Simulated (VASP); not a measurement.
# A VASP study of ZnCu (PBEsol): structure first, properties next, part 2 of 3

What structure does ZnCu take at this level, and what are its properties? The start is a cell from a database of measured crystal structures.

VASP 6.6.1; PBEsol; plane waves and PAW (Zn, Cu).

Still holding for the runs below: This run has no spin polarisation. Its electron count is odd, so without a moment it is a metal by construction.

So far. Step 2 (Relaxing cell and atoms (PBEsol)): It ends with forces that vanish by symmetry and a pressure of 0.01 GPa. The volume lies -3.8 % from that of the database's start, which holds the thermal and zero-point expansion of its experiment. Step 3 (Second relaxation): It ends with forces that vanish by symmetry and a pressure of -0.02 GPa. The volume moved by under 0.01 %: the run met its threshold at the first step. The relaxed cell has a = 2.907 Å (conventional setting).

### Step 4. Single point with fields (PBEsol)

A single point on the relaxed cell gives a clean self-consistent state, with density, ELF and potential written out.

File INCAR:

```
SYSTEM = ZnCu
PREC = Accurate
ENCUT = 400
EDIFF = 1E-06
NELM = 100
ISMEAR = 1
SIGMA = 0.2
LREAL = .FALSE.
ALGO = Normal
GGA = PS
NBANDS = 17
LASPH = .TRUE.
LORBIT = 11
LWAVE = .FALSE.
LCHARG = .TRUE.
ISIF = 2
LELF = .TRUE.
LVHAR = .TRUE.
```

File POSCAR:

```
ZnCu
1.0
    2.9072599614      0.0000000000      0.0000000000
    0.0000000000      2.9072599614      0.0000000000
    0.0000000000      0.0000000000      2.9072599614
Zn Cu
1 1
Direct
    0.5000000000      0.5000000000      0.5000000000
    0.0000000000      0.0000000000      0.0000000000
```

File KPOINTS:

```
Automatic mesh
0
Gamma
7 7 7
0 0 0
```

PAW data sets: Zn and Cu (PBE family, release 64).

Command:

```sh
$ mpirun -np 2 vasp_std
```

The program printed:

```text
[banner, memory and clock lines left out]
running    2 mpi-ranks, on    1 nodes
 distrk:  each k-point on    2 cores,    1 groups
 distr:  one band on    1 cores,    2 groups

 POSCAR found type information on POSCAR ZnCu
 POSCAR found :  2 types and       2 ions
 [... a notice as in an earlier step ...]

 LDA part: xc-table for (Slater+PW92), standard interpolation
|                                                                             |
|           W    W    AA    RRRRR   N    N  II  N    N   GGGG   !!!           |
|           W    W   A  A   R    R  NN   N  II  NN   N  G    G  !!!           |
|           W    W  A    A  R    R  N N  N  II  N N  N  G       !!!           |
|           W WW W  AAAAAA  RRRRR   N  N N  II  N  N N  G  GGG   !            |
|           WW  WW  A    A  R   R   N   NN  II  N   NN  G    G                |
|           W    W  A    A  R    R  N    N  II  N    N   GGGG   !!!           |
|                                                                             |
|     The number of bands has been changed from the values supplied in        |
|     The orbitals not found in the WAVECAR file will be initialized with     |
|     random numbers, which is usually adequate. For correlated               |
|     calculations, however, you should redo the groundstate calculation.     |
|     I found NBANDS = 17. Now, NBANDS = 18.                                  |
|                                                                             |

 POSCAR, INCAR and KPOINTS ok, starting setup
 FFT: planning ... GRIDC
 FFT: planning ... GRID_SOFT
 FFT: planning ... GRID
 WAVECAR not read
 entering main loop
       N       E                     dE             d eps       ncg     rms          rms(c)
DAV:   1     0.107943909098E+03    0.10794E+03   -0.95225E+03   768   0.177E+03
DAV:   2    -0.289912951488E+01   -0.11084E+03   -0.10613E+03   722   0.281E+02
DAV:   3    -0.741441486114E+01   -0.45153E+01   -0.44897E+01   834   0.712E+01
DAV:   4    -0.745286593387E+01   -0.38451E-01   -0.38430E-01   836   0.612E+00
DAV:   5    -0.745343110413E+01   -0.56517E-03   -0.56515E-03   792   0.747E-01    0.106E+01
DAV:   6    -0.722827773150E+01    0.22515E+00   -0.17407E+01   768   0.100E+02    0.654E+00
DAV:   7    -0.612605906782E+01    0.11022E+01   -0.38511E+00   780   0.105E+02    0.242E+00
DAV:   8    -0.612351157083E+01    0.25475E-02   -0.16447E-01   932   0.527E+00    0.132E+00
DAV:   9    -0.611355788036E+01    0.99537E-02   -0.92799E-03   918   0.203E+00    0.103E-01
DAV:  10    -0.611345316370E+01    0.10472E-03   -0.10221E-03  1058   0.802E-01    0.453E-02
DAV:  11    -0.611344431505E+01    0.88486E-05   -0.10131E-04   970   0.283E-01    0.102E-02
DAV:  12    -0.611344407322E+01    0.24183E-06   -0.48787E-06   684   0.398E-02
   1 F= -.61134441E+01 E0= -.61121002E+01  d E =-.403151E-02
```

Wall time 2.4 s (2 MPI ranks of Intel Xeon 6975P-C (Granite Rapids), shared host); peak memory 0.21 GiB.

Parts of OUTCAR (step 4):

```text
The static configuration has the point symmetry O_h .

 Found     20 irreducible k-points:

   k-points           NKPTS =     20   k-points in BZ     NKDIM =     20   number of bands    NBANDS=     18

   NELECT =      23.0000    total number of electrons

 E-fermi :   5.9082

 k-point     1 :       0.0000    0.0000    0.0000
  band No.  band energies     occupation
    ...
      7       2.0633      2.00000
      8       2.0633      2.00000
      9       2.9532      2.00000
     10       2.9532      2.00000
     11       2.9532      2.00000
     12      12.0684      0.00000
     13      12.0684      0.00000
     14      12.0684      0.00000
     15      17.2490      0.00000
     16      17.2490      0.00000
    ...

 k-point     2 :       0.1429    0.0000    0.0000
  band No.  band energies     occupation
    ...
      7       2.0371      2.00000
      8       2.0924      2.00000
      9       2.8272      2.00000
     10       2.8272      2.00000
     11       2.9374      2.00000
     12       9.4297     -0.00000
     13      12.6453      0.00000
     14      12.6453      0.00000
     15      17.4464      0.00000
     16      18.1559      0.00000
    ...

  Total       -0.0079744     -0.0079744     -0.0079744     -0.0000000      0.0000000     -0.0000000
  in kB       -0.5199465     -0.5199465     -0.5199465     -0.0000000      0.0000000     -0.0000000
  external PRESSURE =      -0.5199465 kB  Pullay stress =       0.0000000 kB

  FREE ENERGIE OF THE ION-ELECTRON SYSTEM (eV)
  ---------------------------------------------------
  free  energy   TOTEN  =        -6.1134440732 eV

  energy  without entropy=       -6.1094125585  energy(sigma->0) =       -6.11210023

[... 9 parts as in an earlier step ...]

[... 5 further parts left out ...]
```

This step gave:

| Item | Value |
| --- | --- |
| SCF cycles | 12 |
| bands | 18 |
| pressure | -0.05199 GPa |

Valence electrons inside each PAW sphere by angular momentum. Sphere charges, by row:

| atom | s (e) | p (e) | d (e) | tot (e) |
| --- | --- | --- | --- | --- |
| Zn1 | 0.591 | 0.556 | 9.742 | 10.89 |
| Cu2 | 0.438 | 0.413 | 9.179 | 10.03 |

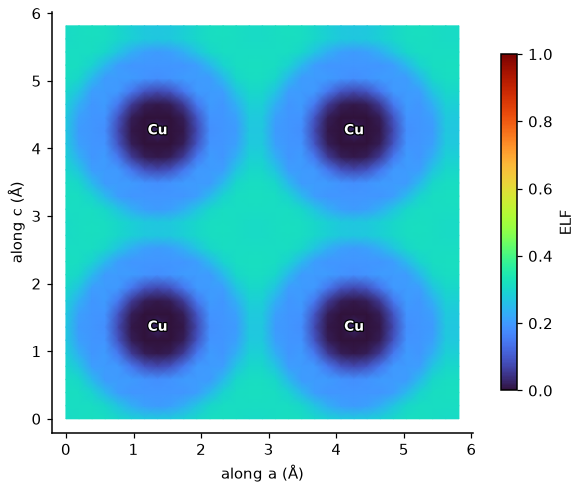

ELF in the ac plane at fractional y = 0.000, with atoms of Cu within 0.2 Å of it. It is the smooth field of the valence electrons, not physical close to the nuclei. The map starts off the cell's origin, so that atoms lie inside it.

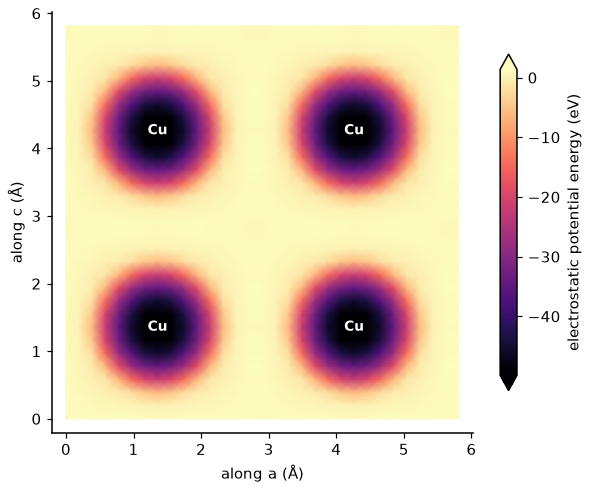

Electrostatic potential energy in the ac plane at fractional y = 0.000, with atoms of Cu within 0.2 Å of it. With pseudopotentials it is smooth inside the atoms' cores, unlike the true potential. The map starts off the cell's origin, so that atoms lie inside it.

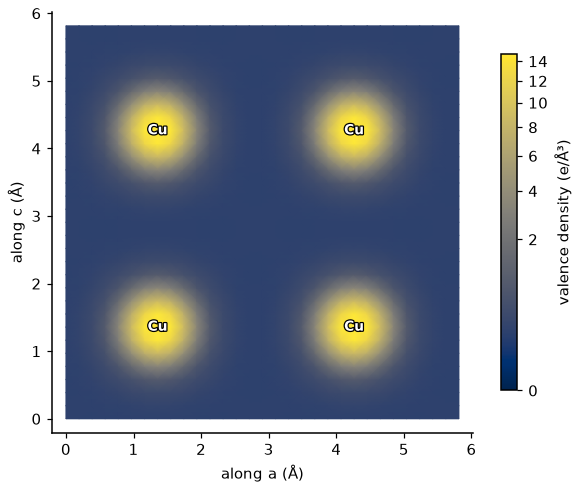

Valence density in the ac plane at fractional y = 0.000, with atoms of Cu within 0.2 Å of it. It is the smooth field of the valence electrons, not physical close to the nuclei. The map starts off the cell's origin, so that atoms lie inside it. The colour scale is stretched toward low values.

In this run the pressure is -0.05 GPa, small enough to go on.

### Step 5. Bands along the symmetry lines (PBEsol)

The mesh alone shows little of the dispersion and can miss band extrema, so KPOINTS_OPT adds a path through the symmetry points after the self-consistent cycle.

File INCAR:

```
SYSTEM = ZnCu
PREC = Accurate
ENCUT = 400
EDIFF = 1E-06
NELM = 100
ISMEAR = 1
SIGMA = 0.2
LREAL = .FALSE.
ALGO = Normal
GGA = PS
NBANDS = 23
LASPH = .TRUE.
LORBIT = 11
LWAVE = .FALSE.
LCHARG = .FALSE.
KPAR = 2
```

POSCAR is that of step 4.

KPOINTS is that of step 4.

File KPOINTS_OPT:

```
Line mode
16
Line-mode
Reciprocal
  0.00000000   0.00000000   0.00000000 GAMMA
  0.00000000   0.50000000   0.00000000 X

  0.00000000   0.50000000   0.00000000 X
  0.50000000   0.50000000   0.00000000 M

  0.50000000   0.50000000   0.00000000 M
  0.00000000   0.00000000   0.00000000 GAMMA

  0.00000000   0.00000000   0.00000000 GAMMA
  0.50000000   0.50000000   0.50000000 R

  0.50000000   0.50000000   0.50000000 R
  0.00000000   0.50000000   0.00000000 X

  0.50000000   0.50000000   0.00000000 M
  0.50000000   0.50000000   0.50000000 R
```

Command:

```sh
$ mpirun -np 2 vasp_std
```

The program printed:

```text
[... set-up lines as in an earlier step ...]
 entering main loop
       N       E                     dE             d eps       ncg     rms          rms(c)
DAV:   1     0.108931004660E+03    0.10893E+03   -0.92031E+03  1087   0.142E+03
DAV:   2    -0.394100023650E+00   -0.10933E+03   -0.10285E+03   927   0.256E+02
DAV:   3    -0.739835793680E+01   -0.70043E+01   -0.69466E+01  1032   0.686E+01
DAV:   4    -0.745283059681E+01   -0.54473E-01   -0.54458E-01  1116   0.567E+00
DAV:   5    -0.745343475464E+01   -0.60416E-03   -0.60415E-03  1018   0.626E-01    0.106E+01
DAV:   6    -0.725498843697E+01    0.19845E+00   -0.13349E+01  1060   0.786E+01    0.661E+00
DAV:   7    -0.613090382192E+01    0.11241E+01   -0.28536E+00  1088   0.821E+01    0.235E+00
DAV:   8    -0.612313840338E+01    0.77654E-02   -0.94625E-02  1302   0.344E+00    0.128E+00
DAV:   9    -0.611352469552E+01    0.96137E-02   -0.64873E-03  1277   0.155E+00    0.746E-02
DAV:  10    -0.611344823531E+01    0.76460E-04   -0.57428E-04  1396   0.492E-01    0.412E-02
DAV:  11    -0.611344523235E+01    0.30030E-05   -0.61631E-05  1373   0.195E-01    0.771E-03
DAV:  12    -0.611344402926E+01    0.12031E-05   -0.39120E-06   995   0.388E-02    0.880E-04
DAV:  13    -0.611344396844E+01    0.60821E-07   -0.21969E-07   600   0.531E-03
   1 F= -.61134440E+01 E0= -.61121001E+01  d E =-.403156E-02
 Start KPOINTS_OPT (optional k-point list driver)
k-point batch [1-20\96]
       N       E                     dE             ncg
DAV:   1     0.239362045667E+04   -0.54097E+04     1093
DAV:   2     0.225425092382E+03   -0.21682E+04      927
DAV:   3     0.710206496802E+02   -0.15440E+03     1123
DAV:   4     0.697460180017E+02   -0.12746E+01     1018
DAV:   5     0.697313888280E+02   -0.14629E-01     1116
DAV:   6     0.697310120964E+02   -0.37673E-03     1032
DAV:   7     0.697309991660E+02   -0.12930E-04     1179
DAV:   8     0.697309987553E+02   -0.41072E-06      698
[...]
k-point batch [81-96\96]
       N       E                     dE             ncg
DAV:   1     0.487297351457E+04   -0.13774E+05      831
DAV:   2     0.312455278074E+04   -0.17484E+04      750
DAV:   3     0.301150608380E+04   -0.11305E+03      883
DAV:   4     0.301065848104E+04   -0.84760E+00      911
DAV:   5     0.301064879699E+04   -0.96841E-02      869
DAV:   6     0.301064855798E+04   -0.23901E-03      918
DAV:   7     0.301064855040E+04   -0.75794E-05      883
DAV:   8     0.301064855018E+04   -0.22180E-06      641
```

It took 6.2 s on 2 MPI ranks; peak memory 0.25 GiB; 11 s of CPU time.

Parts of OUTCAR (step 5):

```text
   k-points           NKPTS =     20   k-points in BZ     NKDIM =     20   number of bands    NBANDS=     23

   NELECT =      23.0000    total number of electrons

 E-fermi :   5.9081

 k-point     1 :       0.0000    0.0000    0.0000
  band No.  band energies     occupation
    ...
      7       2.0633      2.00000
      8       2.0633      2.00000
      9       2.9531      2.00000
     10       2.9531      2.00000
     11       2.9531      2.00000
     12      12.0684      0.00000
     13      12.0684      0.00000
     14      12.0684      0.00000
     15      17.2490      0.00000
     16      17.2490      0.00000
    ...

  Total       -0.0068494     -0.0068494     -0.0068494      0.0000000      0.0000000      0.0000000
  in kB       -0.4465920     -0.4465920     -0.4465920      0.0000000      0.0000000      0.0000000
  external PRESSURE =      -0.4465920 kB  Pullay stress =       0.0000000 kB

  FREE ENERGIE OF THE ION-ELECTRON SYSTEM (eV)
  ---------------------------------------------------
  free  energy   TOTEN  =        -6.1134439684 eV

  energy  without entropy=       -6.1094124097  energy(sigma->0) =       -6.11210012

[... 9 parts as in an earlier step ...]

[... 8 further parts left out ...]
```

This step gave:

* SCF cycles: 13
* bands: 23
* pressure: -0.04466 GPa

Electronic bands along the path, in eV, zero at the Fermi level; # counts the bands kept:

| point | #8 | #9 | #10 | #11 | #12 | #13 | #14 | #15 |
| --- | --- | --- | --- | --- | --- | --- | --- | --- |
| Γ | -3.84 | -2.96 | -2.96 | -2.96 | 6.16 | 6.16 | 6.16 | 11.34 |
| X | -3.99 | -3.55 | -3.55 | -3.04 | -2.20 | 11.85 | 11.85 | 12.46 |
| M | -3.10 | -3.10 | -2.71 | -2.21 | -2.21 | 1.76 | 2.07 | 14.14 |
| Γ | -3.84 | -2.96 | -2.96 | -2.96 | 6.16 | 6.16 | 6.16 | 11.34 |
| R | -4.63 | -2.69 | -2.69 | 3.93 | 4.25 | 4.25 | 4.25 | 4.46 |
| X | -3.99 | -3.55 | -3.55 | -3.04 | -2.20 | 11.85 | 11.85 | 12.46 |
| jump to M | -3.10 | -3.10 | -2.71 | -2.21 | -2.21 | 1.76 | 2.07 | 14.14 |
| R | -4.63 | -2.69 | -2.69 | 3.93 | 4.25 | 4.25 | 4.25 | 4.46 |

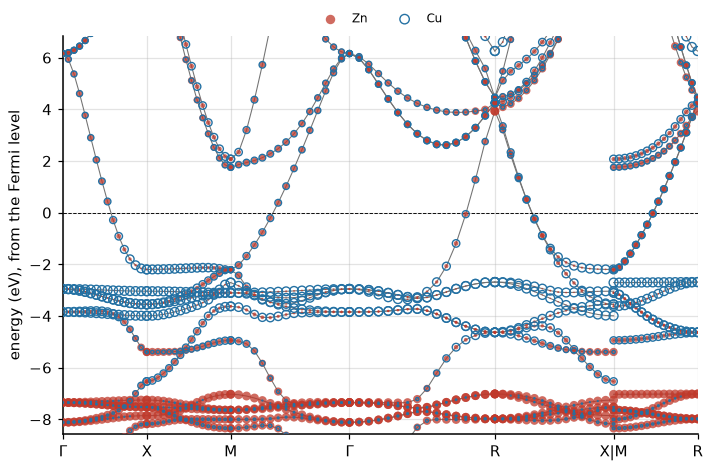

Electronic bands along the path; dots are coloured as in the legend, and their area grows with the weight.

There is no gap at this level.

Of the bands kept, 2 cross the Fermi level on this path.

### Step 6. Total and projected DOS (PBEsol)

A density of states needs more k-points than a total energy; ISMEAR = -5 takes tetrahedra, and LORBIT projects the states on the PAW spheres. The mesh is finer than in the run before.

INCAR: that of step 5 with these lines changed.

```diff
@@ -5,3 +5,3 @@
 NELM = 100
-ISMEAR = 1
+ISMEAR = -5
 SIGMA = 0.2
@@ -16 +16,2 @@
 KPAR = 2
+NEDOS = 2001
```

POSCAR is that of step 5.

File KPOINTS:

```
Automatic mesh
0
Gamma
10 10 10
0 0 0
```

Command:

```sh
$ mpirun -np 2 vasp_std
```

The program printed:

```text
[... set-up lines as in an earlier step ...]
 entering main loop
       N       E                     dE             d eps       ncg     rms          rms(c)
DAV:   1     0.113494069642E+03    0.11349E+03   -0.86974E+03  2972   0.139E+03
DAV:   2    -0.114918166953E+00   -0.11361E+03   -0.10618E+03  2639   0.256E+02
DAV:   3    -0.738810332444E+01   -0.72732E+01   -0.71961E+01  3066   0.699E+01
DAV:   4    -0.744342887280E+01   -0.55326E-01   -0.55310E-01  2891   0.584E+00
DAV:   5    -0.744403347347E+01   -0.60460E-03   -0.60427E-03  3038   0.633E-01    0.106E+01
DAV:   6    -0.724717499800E+01    0.19686E+00   -0.13637E+01  2989   0.788E+01    0.664E+00
DAV:   7    -0.610988989751E+01    0.11373E+01   -0.27434E+00  3083   0.822E+01    0.234E+00
DAV:   8    -0.610214543922E+01    0.77445E-02   -0.96491E-02  3609   0.342E+00    0.128E+00
DAV:   9    -0.609266255226E+01    0.94829E-02   -0.66198E-03  3605   0.155E+00    0.739E-02
DAV:  10    -0.609262561841E+01    0.36934E-04   -0.57189E-04  3921   0.486E-01    0.415E-02
DAV:  11    -0.609261173941E+01    0.13879E-04   -0.61114E-05  3911   0.193E-01    0.764E-03
DAV:  12    -0.609261376656E+01   -0.20271E-05   -0.36690E-06  2740   0.365E-02    0.816E-04
DAV:  13    -0.609261359136E+01    0.17520E-06   -0.23196E-07  1736   0.508E-03
   1 F= -.60926136E+01 E0= -.60926136E+01  d E =0.000000E+00
 -----------------------------------------------------------------------------
|                                                                             |
|           W    W    AA    RRRRR   N    N  II  N    N   GGGG   !!!           |
|           W    W   A  A   R    R  NN   N  II  NN   N  G    G  !!!           |
|           W    W  A    A  R    R  N N  N  II  N N  N  G       !!!           |
|           W WW W  AAAAAA  RRRRR   N  N N  II  N  N N  G  GGG   !            |
|           WW  WW  A    A  R   R   N   NN  II  N   NN  G    G                |
|           W    W  A    A  R    R  N    N  II  N    N   GGGG   !!!           |
|                                                                             |
|     Tetrahedron method does not include variations of the Fermi             |
|     occupations, so forces and stress will be inaccurate. We suggest        |
|     using a different smearing scheme ISMEAR = 1 or 2 for metals in         |
|     relaxations.                                                            |
|                                                                             |
 -----------------------------------------------------------------------------
```

Run time: 5.2 s. Hardware: 2 MPI ranks; peak memory 0.26 GiB.

OUTCAR, selected parts (step 6):

```text
   k-points           NKPTS =     56   k-points in BZ     NKDIM =     56   number of bands    NBANDS=     23

   NELECT =      23.0000    total number of electrons

 E-fermi :   5.7360

 k-point     1 :       0.0000    0.0000    0.0000
  band No.  band energies     occupation
    ...
      7       2.0580      2.00000
      8       2.0580      2.00000
      9       2.9435      2.00000
     10       2.9435      2.00000
     11       2.9435      2.00000
     12      12.0676      0.00000
     13      12.0676      0.00000
     14      12.0676      0.00000
     15      17.2478      0.00000
     16      17.2478      0.00000
    ...

  Total       -0.0083086     -0.0083086     -0.0083086     -0.0000000      0.0000000     -0.0000000
  in kB       -0.5417329     -0.5417329     -0.5417329     -0.0000000      0.0000000     -0.0000000
  external PRESSURE =      -0.5417329 kB  Pullay stress =       0.0000000 kB

  FREE ENERGIE OF THE ION-ELECTRON SYSTEM (eV)
  ---------------------------------------------------
  free  energy   TOTEN  =        -6.0926135914 eV

  energy  without entropy=       -6.0926135914  energy(sigma->0) =       -6.09261359

[... 7 parts as in an earlier step ...]

[... 10 further parts left out ...]
```

With tetrahedra the forces and stress of a metal are not exact derivatives of the energy.

Numbers from this step:

```yaml
irreducible_k_points: 56
free_energy_toten: -6.093 eV
fermi_energy: 5.736 eV
pressure: -0.05417 GPa
dos_at_the_fermi_level: 0.5219 states/eV/cell
```

The density of states has structure finer than the step of the table below, so its rows give means over 1 eV, whole bins alone (the curve runs from -12.0 to 7.96 eV). Peaks (eV: height): total -7.7: 12.0, -7.5: 15.6, -7.3: 13.6, -2.9: 12.3; Cu d -3.6: 6.97, -3.3: 8.12, -2.9: 11.4; Zn p -4.0: 0.218, -3.3: 0.136, -0.9: 0.0957, 6.7: 0.162; Zn d -7.7: 10.8, -7.5: 14.2, -7.3: 12.9; Zn s -8.0: 0.189, -7.5: 0.105, -5.1: 0.200, 3.3: 0.126.

States under -12.0 eV and over 8.0 eV are left out. Density of states against energy, zero at the Fermi level; means over each step; values in states/eV/cell:

| energy (eV) | total | Cu d | Zn p | Zn d | Zn s | Cu s |
| --- | --- | --- | --- | --- | --- | --- |
| -11 | 0.00266 | 0 | 1.7e-5 | 0 | 8.7e-4 | 6.8e-4 |
| -10 | 0.124 | 2.1e-4 | 0.00252 | 0.00165 | 0.0382 | 0.0290 |
| -9 | 0.284 | 0.00253 | 0.00967 | 0.0379 | 0.0710 | 0.0519 |
| -8 | 5.02 | 0.108 | 0.0322 | 4.22 | 0.106 | 0.102 |
| -7 | 5.29 | 0.102 | 0.0315 | 4.82 | 0.0580 | 0.0306 |
| -6 | 0.556 | 0.0863 | 0.0403 | 0.143 | 0.0765 | 0.0447 |
| -5 | 0.903 | 0.359 | 0.0443 | 0.127 | 0.133 | 0.0212 |
| -4 | 3.37 | 2.57 | 0.139 | 0.170 | 0.0332 | 0.0431 |
| -3 | 5.72 | 5.15 | 0.0726 | 0.144 | 0.0146 | 0.0168 |
| -2 | 0.687 | 0.393 | 0.0578 | 0.0270 | 0.0169 | 0.0328 |
| -1 | 0.717 | 0.293 | 0.0919 | 0.0321 | 0.0220 | 0.0439 |
| 0 | 0.517 | 0.152 | 0.0794 | 0.0284 | 0.0233 | 0.0260 |
| 1 | 0.383 | 0.0841 | 0.0679 | 0.0235 | 0.0176 | 0.0156 |
| 2 | 0.277 | 0.0560 | 0.0438 | 0.0172 | 0.0301 | 0.0135 |
| 3 | 0.636 | 0.113 | 0.0699 | 0.0466 | 0.114 | 0.0696 |
| 4 | 0.735 | 0.0961 | 0.0920 | 0.0626 | 0.103 | 0.0801 |
| 5 | 0.681 | 0.0728 | 0.102 | 0.0568 | 0.0808 | 0.0695 |
| 6 | 0.712 | 0.0715 | 0.135 | 0.0521 | 0.0673 | 0.0612 |
| 7 | 0.740 | 0.0657 | 0.154 | 0.0547 | 0.0534 | 0.0572 |

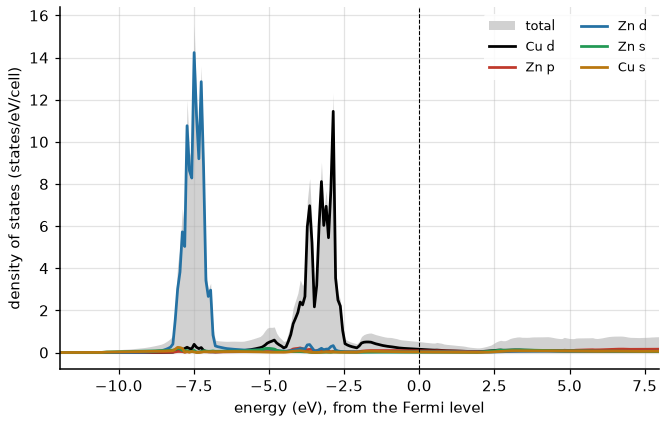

Density of states against energy.

The finer mesh and the other smearing move the Fermi level by -0.17 eV from the 7×7×7 run, one measure of the sampling error in the zero of the bands above. Of the states within 0.3 eV of the Fermi level, the largest shares in the PAW spheres are Cu d 29 %, Zn p 15 % and Zn d 6 %. The rest lies in smaller channels or between the spheres.

[end of part 2 of 3]

[Lines on the potential files, build, host, timing and source positions are cut from VASP's logs without a mark.]

[Logs are printed without paths, hosts, clocks, repeated set-up lines and the standing remarks that a program may print on its own settings, such as how far it seeks lower states.]

[Hosts, paths, dates, database ids (printed as entryN), source tags and the programs' standing remarks are cut or masked in the printed files.]

[A measured line is paired with the nearest computed mode of its activity, which favours agreement.]

[In band tables of VASP the shares of atoms and orbitals are scaled to a sum of 1 inside the atoms' spheres.]
